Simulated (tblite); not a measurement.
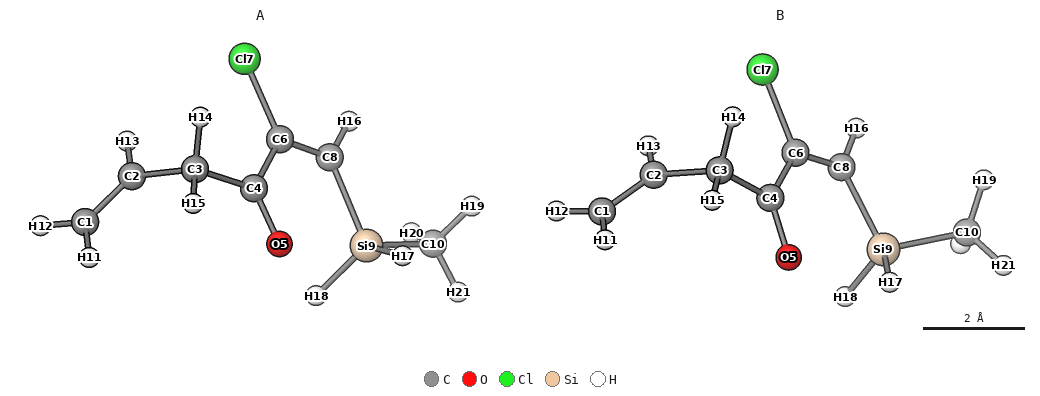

Two geometries of C$_{7}$H$_{11}$ClOSi, drawn at one scale. One is the start of a relaxation, the other its converged end. A ball-and-stick model, seen at a tilt.

Computed with GFN2-xTB geometry optimisation, gas phase in tblite 0.8.0. 

Question: Which geometry has the lower energy?

Answer: Structure A is the relaxed one. H21 moves most after the best rigid fit: 1.05 Å. Largest moves by element: H 1.05 Å, Si 0.41 Å, C 0.40 Å, O 0.36 Å, Cl 0.25 Å. Among the contacts that change: O5–Si9 2.942 → 2.463 Å, C8–Si9 1.839 → 1.898 Å, Si9–C10 1.866 → 1.909 Å, C10–H20 1.128 → 1.087 Å. Bond angles that change, for instance: H17–Si9–H18 106.2° → 118.1°, O5–C4–C6 126.3° → 118.7°, Cl7–C6–C8 115.3° → 122.5°. Among other motions, groups turn about Si9–C10 by about 40°, C8–Si9 by about 30°. The energy falls by 0.710 eV in 158 geometry steps. Cost: 2.8 s on 1 thread of Arm Neoverse N1 (shared host).
